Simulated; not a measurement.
# MgBiS3 (built on the sites of a database entry of BaBiO3): a soft mode frozen in, part 2 of 3

Wanted: the energy along a soft mode of MgBiS3 (built on the sites of a database entry of BaBiO3) and the structure at the end.

DFT RPBE, scalar-relativistic, plane waves, PAW.

So far, highest frequency on the path or at a solved wavevector (cm⁻¹): step 2 (the dispersion) 341. Also lowest frequency on the path (cm⁻¹): step 2 -193.

The structure was built from a prototype and need not be the compound's stable phase.

### Step 6. Relaxing from the distorted cell

Starting from the lowest point found, all atoms and the cell are let go, so that strain and other modes of the same symmetry can join in.

Contents of input.yaml:

```yaml
crystal:
  lattice:
    - [5.2242540258, 0.0, 0.0]
    - [0.0, 5.2242540258, 0.0]
    - [0.0, 0.0, 5.2242540258]
  atoms:
    - { symbol: Mg, position: [0.5, 0.5812104593, 0.5812104593] }
    - { symbol: Bi, position: [0.0, 0.0012638695, 0.0012638695] }
    - { symbol: S, position: [0.0, 0.495474624, -0.0326397475] }
    - { symbol: S, position: [0.5, -0.0326397475, -0.0326397475] }
    - { symbol: S, position: [0.0, -0.0326397475, 0.495474624] }
kpoints:
  mp_grid: { grid: [8, 8, 8] }
hamiltonian:
  xc: rpbe
scf:
  occupations: { method: methfessel_paxton, width: 0.2 }
output:
  forces: true
  stress: true
  eigenvalues: true
relax:
  adjacent_minimum: "off"
  f_tol: 0.002
  max_steps: 120
  cell: { stress_tol: 0.03 }
```

The run is started by

```bash
$ dft run input.yaml --threads 8 --pin off --max-ram 14336MiB --backend cpu --events-out ev --progress --plain --runs-dir out
```

Numbers of over 12 decimals in the logs are rounded to 6 here.

The program printed:

```text
[...]
Crystal: 5 atoms, lattice volume = 142.585 Å³
Basis set: ecut = 420 eV, 2801 PW (Γ), exchange–correlation on 72×72×72 points (8 copies of the dense FFT grid, shifted against one another)
Bands: 27, of which v1, the nominal top of the filled ones, is band 22 counted from 1 (21 counted from 0)
Symmetry: 4 space group operations
[...]
k-points: 105 of 512 (time reversal used)
[...]
SCF iter   1: F=—  HF=-17055.035755 eV  |F-HF|=—  |Δ(HF+E_count)|=         —  Δρ=2.68e-3  dr2=2.03e-2  ethr=1.77e-3  ⟨swp⟩=6.2  Hψ=13085  notcnv=0
[...]
SCF iter   6: F=-17055.032630 eV  HF=-17055.032630 eV  |F-HF|=5.71e-8  |Δ(HF+E_count)|=   3.80e-7  S|Δr|=    0.00e0  Δρ=7.23e-6  dr2=8.57e-8  ethr=2.33e-10  ⟨swp⟩=10.8  Hψ=15527  notcnv=0
SCF 1 converged in 6 iterations: F = -17055.032630 eV  dr2 = 8.57e-8
[...]
relax step   1: F+E_penalty+E_count = -17055.03262968 eV  Δ(F+E_penalty+E_count) = +0.000e0 eV  max|allowed force component| = 1.110e0 eV/Å  Δτ_max = 0.0000 Å  P = +0.437 GPa  Ω = 142.585 Å³  (6 SCF iters, dr2 threshold 1.00e-7 eV, accepted)
Crystal: 5 atoms, lattice volume = 145.979 Å³
Basis set: ecut = 420 eV, 2873 PW (Γ), exchange–correlation on 72×72×72 points (8 copies of the dense FFT grid, shifted against one another)
[...]
iter 1 solved again at ethr=2.36e-4 eV; its pass at ethr=3.10e-3 eV (dr2=1.02e-1 eV) is discarded
[...]
SCF iter   7: F=-17055.537874 eV  HF=-17055.537874 eV  |F-HF|=3.95e-8  |Δ(HF+E_count)|=   1.62e-6  S|Δr|=    0.00e0  Δρ=4.32e-6  dr2=3.25e-8  ethr=1.16e-9  ⟨swp⟩=7.8  Hψ=13897  notcnv=0
SCF 2 converged in 7 iterations: F = -17055.537874 eV  dr2 = 3.25e-8
relax step   2: F+E_penalty+E_count = -17055.53787425 eV  Δ(F+E_penalty+E_count) = -5.052e-1 eV  max|allowed force component| = 1.088e0 eV/Å  Δτ_max = 0.1946 Å  P = -0.035 GPa  Ω = 145.979 Å³  energy of the carried Pulay correction = -3.268e-4 eV  (7 SCF iters, dr2 threshold 5.00e-7 eV, accepted)
Crystal: 5 atoms, lattice volume = 147.922 Å³
Basis set: ecut = 420 eV, 2885 PW (Γ), exchange–correlation on 72×72×72 points (8 copies of the dense FFT grid, shifted against one another)
[...]
SCF iter   7: F=-17056.043281 eV  HF=-17056.043281 eV  |F-HF|=7.89e-8  |Δ(HF+E_count)|=   2.74e-6  S|Δr|=    0.00e0  Δρ=7.26e-6  dr2=8.31e-8  ethr=1.16e-9  ⟨swp⟩=8.0  Hψ=13851  notcnv=0
SCF 3 converged in 7 iterations: F = -17056.043281 eV  dr2 = 8.31e-8
relax step   3: F+E_penalty+E_count = -17056.04328089 eV  Δ(F+E_penalty+E_count) = -5.054e-1 eV  max|allowed force component| = 7.485e-1 eV/Å  Δτ_max = 0.1945 Å  P = +0.092 GPa  Ω = 147.922 Å³  energy of the carried Pulay correction = -5.104e-4 eV  (7 SCF iters, dr2 threshold 5.00e-7 eV, accepted)
[... from here on, the SCF cycles and remarks between the steps are left out ...]
relax step   4: F+E_penalty+E_count = -17056.46848580 eV  Δ(F+E_penalty+E_count) = -4.252e-1 eV  max|allowed force component| = 4.247e-1 eV/Å  Δτ_max = 0.1956 Å  P = +0.953 GPa  Ω = 148.988 Å³  energy of the carried Pulay correction = -6.102e-4 eV  (7 SCF iters, dr2 threshold 5.00e-7 eV, accepted)
relax step   5: F+E_penalty+E_count = -17056.60262824 eV  Δ(F+E_penalty+E_count) = -1.341e-1 eV  max|allowed force component| = 2.591e-1 eV/Å  Δτ_max = 0.1933 Å  P = -0.128 GPa  Ω = 154.457 Å³  energy of the carried Pulay correction = -1.111e-3 eV  (7 SCF iters, dr2 threshold 5.00e-7 eV, accepted)
relax step   6: F+E_penalty+E_count = -17056.65189720 eV  Δ(F+E_penalty+E_count) = -4.927e-2 eV  max|allowed force component| = 1.369e-1 eV/Å  Δτ_max = 0.0621 Å  P = -0.155 GPa  Ω = 157.064 Å³  energy of the carried Pulay correction = -1.343e-3 eV  (6 SCF iters, dr2 threshold 5.00e-7 eV, accepted)
relax step   7: F+E_penalty+E_count = -17056.77511538 eV  Δ(F+E_penalty+E_count) = -1.232e-1 eV  max|allowed force component| = 3.460e-1 eV/Å  Δτ_max = 0.1357 Å  P = +0.337 GPa  Ω = 158.986 Å³  energy of the carried Pulay correction = -1.511e-3 eV  (6 SCF iters, dr2 threshold 5.00e-7 eV, accepted)
relax step   8: F+E_penalty+E_count = -17056.94019652 eV  Δ(F+E_penalty+E_count) = -1.651e-1 eV  max|allowed force component| = 2.181e-1 eV/Å  Δτ_max = 0.0736 Å  P = +0.504 GPa  Ω = 160.243 Å³  energy of the carried Pulay correction = -1.620e-3 eV  (6 SCF iters, dr2 threshold 5.00e-7 eV, accepted)
relax step   9: F+E_penalty+E_count = -17057.11647182 eV  Δ(F+E_penalty+E_count) = -1.763e-1 eV  max|allowed force component| = 2.145e-1 eV/Å  Δτ_max = 0.0727 Å  P = +0.436 GPa  Ω = 161.200 Å³  energy of the carried Pulay correction = -1.703e-3 eV  (6 SCF iters, dr2 threshold 5.00e-7 eV, accepted)
relax step  10: F+E_penalty+E_count = -17057.18366241 eV  Δ(F+E_penalty+E_count) = -6.719e-2 eV  max|allowed force component| = 7.902e-1 eV/Å  Δτ_max = 0.1878 Å  P = -0.179 GPa  Ω = 162.702 Å³  energy of the carried Pulay correction = -1.831e-3 eV  (7 SCF iters, dr2 threshold 5.00e-7 eV, accepted)
relax step  11: F+E_penalty+E_count = -17057.27442491 eV  Δ(F+E_penalty+E_count) = -9.076e-2 eV  max|allowed force component| = 8.209e-1 eV/Å  Δτ_max = 0.1929 Å  P = +0.055 GPa  Ω = 160.867 Å³  energy of the carried Pulay correction = -1.674e-3 eV  (7 SCF iters, dr2 threshold 5.00e-7 eV, accepted)
relax step  12: F+E_penalty+E_count = -17057.49124200 eV  Δ(F+E_penalty+E_count) = -2.168e-1 eV  max|allowed force component| = 3.016e-1 eV/Å  Δτ_max = 0.2000 Å  P = +0.248 GPa  Ω = 158.535 Å³  energy of the carried Pulay correction = -1.472e-3 eV  (7 SCF iters, dr2 threshold 5.00e-7 eV, accepted)
relax step  13: F+E_penalty+E_count = -17057.34940513 eV  Δ(F+E_penalty+E_count) = +1.418e-1 eV  max|allowed force component| = 7.733e-1 eV/Å  Δτ_max = 0.1956 Å  P = -2.363 GPa  Ω = 158.973 Å³  energy of the carried Pulay correction = -1.510e-3 eV  (7 SCF iters, dr2 threshold 5.00e-7 eV, rejected (line search))
relax step  14: F+E_penalty+E_count = -17057.50729545 eV  Δ(F+E_penalty+E_count) = -1.605e-2 eV  max|allowed force component| = 1.287e-1 eV/Å  Δτ_max = 0.0292 Å  P = +0.302 GPa  Ω = 156.775 Å³  energy of the carried Pulay correction = -1.317e-3 eV  (10 SCF iters, accepted)
relax step  15: F+E_penalty+E_count = -17057.51047702 eV  Δ(F+E_penalty+E_count) = -3.182e-3 eV  max|allowed force component| = 3.842e-2 eV/Å  Δτ_max = 0.0237 Å  P = +0.061 GPa  Ω = 157.533 Å³  energy of the carried Pulay correction = -1.384e-3 eV  (6 SCF iters, dr2 threshold 5.00e-7 eV, accepted)
relax step  16: F+E_penalty+E_count = -17057.51129802 eV  Δ(F+E_penalty+E_count) = -8.210e-4 eV  max|allowed force component| = 9.227e-3 eV/Å  Δτ_max = 0.0127 Å  P = +0.001 GPa  Ω = 157.329 Å³  energy of the carried Pulay correction = -1.366e-3 eV  (6 SCF iters, dr2 threshold 9.23e-8 eV, accepted)
relax step  17: F+E_penalty+E_count = -17057.51131699 eV  Δ(F+E_penalty+E_count) = -1.897e-5 eV  max|allowed force component| = 1.138e-3 eV/Å  Δτ_max = 0.0015 Å  P = -0.001 GPa  Ω = 157.310 Å³  energy of the carried Pulay correction = -1.364e-3 eV  (5 SCF iters, dr2 threshold 5.32e-9 eV, accepted)
relax step  18: F+E_penalty+E_count = -17057.58745351 eV  Δ(F+E_penalty+E_count) = -7.614e-2 eV  max|allowed force component| = 1.632e-3 eV/Å  Δτ_max = 0.0000 Å  P = +0.665 GPa  Ω = 157.310 Å³  stress off target by 1.70e0 GPa  SCF on the basis re-selected at this cell (its energy is not comparable with the rows above)  (10 SCF iters)
relax step  19: F+E_penalty+E_count = -17057.64646755 eV  Δ(F+E_penalty+E_count) = -5.901e-2 eV  max|allowed force component| = 3.522e-2 eV/Å  Δτ_max = 0.0682 Å  P = +0.495 GPa  Ω = 162.481 Å³  energy of the carried Pulay correction = -3.634e-4 eV  (6 SCF iters, dr2 threshold 5.00e-7 eV, accepted)
relax step  20: F+E_penalty+E_count = -17057.69543991 eV  Δ(F+E_penalty+E_count) = -4.897e-2 eV  max|allowed force component| = 4.369e-2 eV/Å  Δτ_max = 0.0641 Å  P = +0.435 GPa  Ω = 167.270 Å³  energy of the carried Pulay correction = -6.858e-4 eV  (6 SCF iters, dr2 threshold 5.00e-7 eV, accepted)
relax step  21: F+E_penalty+E_count = -17057.73219183 eV  Δ(F+E_penalty+E_count) = -3.675e-2 eV  max|allowed force component| = 2.047e-2 eV/Å  Δτ_max = 0.0448 Å  P = +0.218 GPa  Ω = 171.796 Å³  energy of the carried Pulay correction = -9.777e-4 eV  (6 SCF iters, dr2 threshold 5.00e-7 eV, accepted)
relax step  22: F+E_penalty+E_count = -17057.75083991 eV  Δ(F+E_penalty+E_count) = -1.865e-2 eV  max|allowed force component| = 4.177e-2 eV/Å  Δτ_max = 0.0569 Å  P = +0.057 GPa  Ω = 176.284 Å³  energy of the carried Pulay correction = -1.260e-3 eV  (6 SCF iters, dr2 threshold 5.00e-7 eV, accepted)
relax step  23: F+E_penalty+E_count = -17057.75372932 eV  Δ(F+E_penalty+E_count) = -2.889e-3 eV  max|allowed force component| = 5.681e-3 eV/Å  Δτ_max = 0.0135 Å  P = -0.014 GPa  Ω = 177.802 Å³  energy of the carried Pulay correction = -1.350e-3 eV  (5 SCF iters, dr2 threshold 3.18e-7 eV, accepted)
relax step  24: F+E_penalty+E_count = -17057.75377985 eV  Δ(F+E_penalty+E_count) = -5.053e-5 eV  max|allowed force component| = 4.242e-3 eV/Å  Δτ_max = 0.0025 Å  P = +0.011 GPa  Ω = 177.759 Å³  energy of the carried Pulay correction = -1.346e-3 eV  (6 SCF iters, dr2 threshold 7.35e-9 eV, accepted)
relax step  25: F+E_penalty+E_count = -17057.75378016 eV  Δ(F+E_penalty+E_count) = -3.170e-7 eV  max|allowed force component| = 2.478e-3 eV/Å  Δτ_max = 0.0016 Å  P = +0.001 GPa  Ω = 177.887 Å³  energy of the carried Pulay correction = -1.354e-3 eV  (6 SCF iters, dr2 threshold 1.12e-9 eV, accepted)
relax step  26: F+E_penalty+E_count = -17057.75378347 eV  Δ(F+E_penalty+E_count) = -3.310e-6 eV  max|allowed force component| = 2.823e-4 eV/Å  Δτ_max = 0.0006 Å  P = -0.001 GPa  Ω = 177.857 Å³  energy of the carried Pulay correction = -1.353e-3 eV  (5 SCF iters, dr2 threshold 3.84e-10 eV, accepted)
relax step  27: F+E_penalty+E_count = -17057.76405466 eV  Δ(F+E_penalty+E_count) = -1.027e-2 eV  max|allowed force component| = 1.264e-3 eV/Å  Δτ_max = 0.0000 Å  P = +0.098 GPa  Ω = 177.857 Å³  stress off target by 2.66e-1 GPa  SCF on the basis re-selected at this cell (its energy is not comparable with the rows above)  (9 SCF iters)
relax step  28: F+E_penalty+E_count = -17057.76660815 eV  Δ(F+E_penalty+E_count) = -2.553e-3 eV  max|allowed force component| = 6.553e-3 eV/Å  Δτ_max = 0.0185 Å  P = +0.069 GPa  Ω = 179.366 Å³  energy of the carried Pulay correction = -9.696e-5 eV  (6 SCF iters, dr2 threshold 1.77e-7 eV, accepted)
relax step  29: F+E_penalty+E_count = -17057.76705505 eV  Δ(F+E_penalty+E_count) = -4.469e-4 eV  max|allowed force component| = 4.319e-3 eV/Å  Δτ_max = 0.0092 Å  P = +0.004 GPa  Ω = 180.477 Å³  energy of the carried Pulay correction = -1.719e-4 eV  (6 SCF iters, dr2 threshold 4.93e-8 eV, accepted)
relax step  30: F+E_penalty+E_count = -17057.76705981 eV  Δ(F+E_penalty+E_count) = -4.753e-6 eV  max|allowed force component| = 1.796e-3 eV/Å  Δτ_max = 0.0004 Å  P = -0.001 GPa  Ω = 180.529 Å³  energy of the carried Pulay correction = -1.755e-4 eV  (5 SCF iters, dr2 threshold 1.17e-9 eV, accepted)
[...]
SCF iter   7: F=-17057.767227 eV  HF=-17057.767227 eV  |F-HF|=3.64e-12  |Δ(HF+E_count)|=  2.91e-11  S|Δr|=    0.00e0  Δρ=5.27e-8  dr2=5.88e-12  ethr=1.00e-12  ⟨swp⟩=7.9  Hψ=15891  notcnv=0
SCF 31 converged in 7 iterations: F = -17057.767227 eV  dr2 = 5.88e-12
relax step  31: F+E_penalty+E_count = -17057.76722701 eV  Δ(F+E_penalty+E_count) = -1.672e-4 eV  max|allowed force component| = 1.806e-3 eV/Å  Δτ_max = 0.0000 Å  P = -0.002 GPa  Ω = 180.529 Å³  stress off target by 4.35e-3 GPa  SCF on the basis re-selected at this cell (its energy is not comparable with the rows above)  (7 SCF iters)
[...]
SCF converged after 7 iterations
[...]
Free energy (F): -17057.767227 eV
[...]
Internal energy: -17057.764619 eV  (E = F + TS)
E sigma→0 (E₀):  -17057.766575 eV
Entropy (-TS):   -0.002608 eV (-0.522 meV/atom)
Fermi energy:    2.542231 eV
[...]
--- Forces (eV/Å), atoms counted from 1 ---
  atom   1  Mg    -0.00000000    -0.00180576    -0.00180576
  atom   2  Bi     0.00000000     0.00084320     0.00084320
  atom   3  S     -0.00000000    -0.00074002     0.00132000
  atom   4  S      0.00000000     0.00038207     0.00038207
  atom   5  S      0.00000000     0.00132000    -0.00074002
  max |Σ_I F_I| component: 5.23e-7 eV/Å
--- Stress (GPa, compression-positive) ---
       -0.002727       0.000000       0.000000
        0.000000      -0.001492       0.002862
        0.000000       0.002862      -0.001492
  P = ⅓ Tr σ = -0.0019 GPa (-0.019 kbar)
--- Band table (eV; the first three rows and the last of 105) ---
  k-point 0: bands = [... 18 lower, 1.2030, 1.4903, 1.6499, 2.0750, 3.2405, 5.2053, 5.8976, 7.0864, ... 1 higher]
  k-point 1: bands = [... 18 lower, 1.1298, 1.6453, 1.6978, 2.0009, 3.3672, 5.2497, 5.9472, 6.9316, ... 1 higher]
  k-point 2: bands = [... 18 lower, 1.0461, 1.6347, 1.7890, 2.2242, 3.6735, 5.3596, 6.0625, 6.6033, ... 1 higher]
  k-point 104: bands = [... 18 lower, 0.3344, 1.2218, 1.3421, 2.1988, 3.8692, 5.3426, 6.8497, 7.2425, ... 1 higher]
--- Relaxed structure (28 steps of the walk, 27 accepted, 3 SCFs on fresh bases) ---
  F+E_penalty+E_count = -17057.76722701 eV   max|allowed force component| = 1.806e-3 eV/Å   (the final SCF, on the basis selected at the relaxed cell)
  cell:  # Å, volume = 180.5294 Å³
    - [4.074272, 0, 0]
    - [0, 6.757448, 1.163394]
    - [0, 1.163394, 6.757448]
  atoms:
    - { symbol: Mg, position: [0.5, 0.702704, 0.702704] }
    - { symbol: Bi, position: [0, 0.083055, 0.083055] }
    - { symbol: S, position: [0, 0.473542, -0.182438] }
    - { symbol: S, position: [0.5, -0.064193, -0.064193] }
    - { symbol: S, position: [0, -0.182438, 0.473542] }
```

It took 2 min on 8 threads of Intel Xeon Platinum 8488C (Sapphire Rapids), shared host; peak memory 0.96 GiB; 15 min of CPU time.

The steps of the relaxation (22 of 31):

```csv
step,energy less that of the first step (eV),largest force component (eV/Å),pressure (GPa),volume (Å³)
1,0.0000,1.1097,0.44,142.58
2,-0.5052,1.0884,-0.03,145.98
4,-1.4359,0.4247,0.95,148.99
5,-1.5700,0.2591,-0.13,154.46
7,-1.7425,0.3460,0.34,158.99
8,-1.9076,0.2181,0.50,160.24
10,-2.1510,0.7902,-0.18,162.70
11,-2.2418,0.8209,0.05,160.87
12,-2.4586,0.3016,0.25,158.53
14,-2.4747,0.1287,0.30,156.77
15,-2.4778,0.0384,0.06,157.53
17,-2.4787,0.0011,0.00,157.31
18*,-2.5548,0.0016,0.67,157.31
20,-2.6628,0.0437,0.44,167.27
21,-2.6996,0.0205,0.22,171.80
22,-2.7182,0.0418,0.06,176.28
24,-2.7211,0.0042,0.01,177.76
25,-2.7211,0.0025,0.00,177.89
27*,-2.7314,0.0013,0.10,177.86
28,-2.7340,0.0066,0.07,179.37
30,-2.7344,0.0018,0.00,180.53
31*,-2.7346,0.0018,0.00,180.53
```

Relaxation steps marked * repeat the geometry before them on a plane-wave basis chosen anew for their cell, so energy and pressure can jump there. Other such steps can lie between the rows shown. Relaxation step 13 was tried and not accepted.

The run keeps the 4 symmetry operations that it works with, so distortions that break them were not tested.

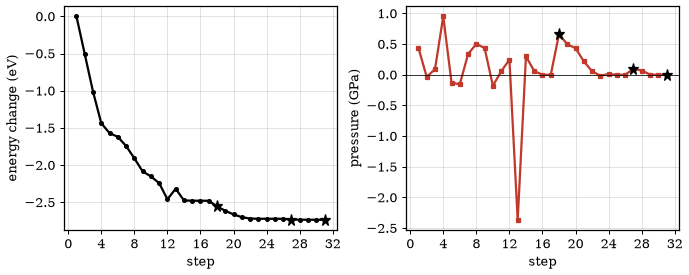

Energy and pressure along the relaxation. Stars mark steps on a basis chosen anew.

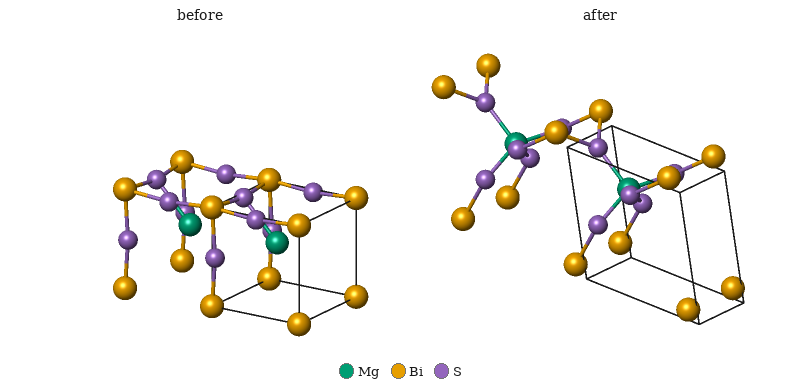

The structure before and after the relaxation, drawn at the same scale. Bonds to atoms that aren't drawn are left out.

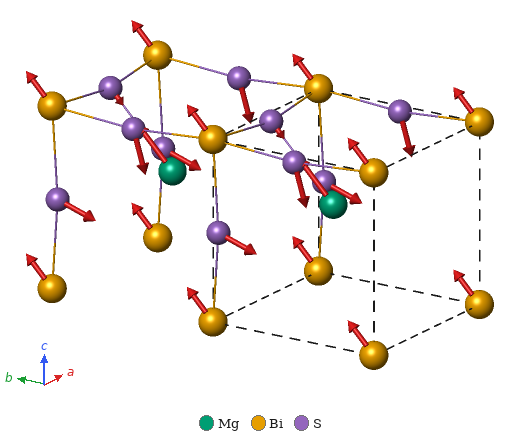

Displacements in the relaxation, scaled, measured against the changing cell; the longest in the cell stands for 1.36 Å. Bonds to atoms that aren't drawn are left out. 1×2×1 cells are drawn. Some periodic images of atoms are drawn too.

```csv
cell as run,before,after,change
a (Å),5.224,4.074,-22.0 %
b (Å),5.224,6.857,+31.3 %
c (Å),5.224,6.857,+31.3 %
α (°),90.00,70.46,-21.7 %
volume (Å³/atom),28.52,36.11,+26.6 %
```

The atoms that moved most (Å, as changes of fractional coordinates times the final cell):

```csv
atom,dx,dy,dz,length
Mg1,0.000,0.962,0.962,1.361
S5,0.000,-1.038,-0.322,1.087
S3,0.000,-0.322,-1.038,1.087
Bi2,0.000,0.648,0.648,0.916
S4,0.000,-0.250,-0.250,0.353
```

Final coordinates:

```cif
data_structure
_symmetry_space_group_name_H-M 'P 1'
_symmetry_Int_Tables_number 1
_cell_length_a 4.0743
_cell_length_b 6.8569
_cell_length_c 6.8569
_cell_angle_alpha 70.463
_cell_angle_beta 90.000
_cell_angle_gamma 90.000
_cell_volume 180.53
loop_
_atom_site_label
_atom_site_type_symbol
_atom_site_fract_x
_atom_site_fract_y
_atom_site_fract_z
_atom_site_occupancy
Mg1 Mg 0.50000 0.70270 0.70270 1
Bi2 Bi 0.00000 0.08305 0.08305 1
S3 S 0.00000 0.47354 0.81756 1
S4 S 0.50000 0.93581 0.93581 1
S5 S 0.00000 0.81756 0.47354 1
```

Numbers from this step:

| Quantity | Value |
| --- | --- |
| pressure | -0.001904 GPa |
| volume per atom | 36.11 Å³ |

The distorted start has space group Amm2; the relaxation ends in Amm2.

### Step 7. The new phase in its own primitive cell

The relaxed structure is symmetrised, reduced to its primitive cell and relaxed tightly, as its phonons need.

Contents of input.yaml:

```yaml
crystal:
  lattice:
    - [4.0742715219, 0.0, 0.0]
    - [0.0, 3.955593411, 5.6008805234]
    - [0.0, -3.955593411, 5.6008805234]
  atoms:
    - { symbol: Mg, position: [0.5, 0.7027037355, 0.7027037355] }
    - { symbol: Bi, position: [0.0, 0.0830545875, 0.0830545875] }
    - { symbol: S, position: [0.0, 0.4735419528, 0.8175623654] }
    - { symbol: S, position: [0.5, 0.9358068165, 0.9358068165] }
    - { symbol: S, position: [0.0, 0.8175623654, 0.4735419528] }
kpoints:
  mp_grid: { grid: [10, 6, 6] }
hamiltonian:
  xc: rpbe
scf:
  occupations: { method: methfessel_paxton, width: 0.2 }
output:
  forces: true
  stress: true
  eigenvalues: true
relax:
  adjacent_minimum: "off"
  f_tol: 0.001
  max_steps: 60
  cell: { stress_tol: 0.01 }
```

The program printed:

```text
[...]
Crystal: 5 atoms, lattice volume = 180.529 Å³
Basis set: ecut = 420 eV, 3519 PW (Γ), exchange–correlation on 60×96×96 points (8 copies of the dense FFT grid, shifted against one another)
Bands: 27, of which v1, the nominal top of the filled ones, is band 22 counted from 1 (21 counted from 0)
Symmetry: 4 space group operations
[...]
k-points: 78 of 360 (time reversal used)
[...]
cell:  # Å, volume = 177.7309 Å³
    - [4.061853, 0.0, 0.0]
    - [0.0, 3.975482, 5.503246]
    - [0.0, -3.975482, 5.503246]
  atoms:
    - { symbol: Mg, position: [0.500000, 0.702264, 0.702264] }
    - { symbol: Bi, position: [0, 0.089493, 0.089493] }
    - { symbol: S, position: [0, 0.471619, 0.810254] }
    - { symbol: S, position: [0.500000, 0.939039, 0.939039] }
    - { symbol: S, position: [0, 0.810254, 0.471619] }
[key lines of the parts left out:]
SCF converged after 7 iterations
Free energy (F): -17057.788409 eV
Fermi energy:    2.558521 eV
P = ⅓ Tr σ = 0.0000 GPa (0.000 kbar)
```

Wall time 26 s (8 threads); peak memory 0.84 GiB; 3.3 min of CPU time.

Step by step:

```csv
step,energy less that of the first step (eV),largest force component (eV/Å),pressure (GPa),volume (Å³)
1,0.0000,0.0992,-0.08,180.53
2,-0.0032,0.0944,-0.09,179.33
3,-0.0048,0.0396,-0.03,178.76
4,-0.0058,0.0209,0.00,177.87
5,-0.0058,0.0064,0.01,177.79
6,-0.0058,0.0010,0.00,177.75
7,-0.0058,0.0002,0.00,177.73
8*,-0.0057,0.0002,0.00,177.73
```

Relaxation steps marked * repeat the geometry before them on a plane-wave basis chosen anew for their cell, so energy and pressure can jump there.

The run keeps the 4 symmetry operations that it works with, so distortions that break them were not tested.

```csv
"conventional cell, symmetrised",before,after,change
a (Å),4.074,4.062,-0.3 %
b (Å),7.911,7.951,+0.5 %
c (Å),11.202,11.006,-1.7 %
volume (Å³/atom),36.11,35.55,-1.6 %
```

The atoms that moved most (Å, as changes of fractional coordinates times the final cell):

```csv
atom,dx,dy,dz,length
Bi2,0.000,0.000,0.071,0.071
S3,0.000,0.021,-0.051,0.055
S5,0.000,-0.021,-0.051,0.055
S4,0.000,0.000,0.036,0.036
```

This step gave:

```
pressure        : 2.19e-5 GPa
volume per atom : 35.55 Å³
```

The largest force component left is 0.24 meV/Å and the pressure is 0.000 GPa, within the tolerances set. The cell now holds 35.55 Å³/atom.

[end of part 2 of 3]

[Logs are printed without paths, hosts, clocks, repeated set-up lines and the standing remarks that a program may print on its own settings, such as how far it seeks lower states.]

[Hosts, paths, dates, database ids (printed as entryN), source tags and the programs' standing remarks are cut or masked in the printed files.]
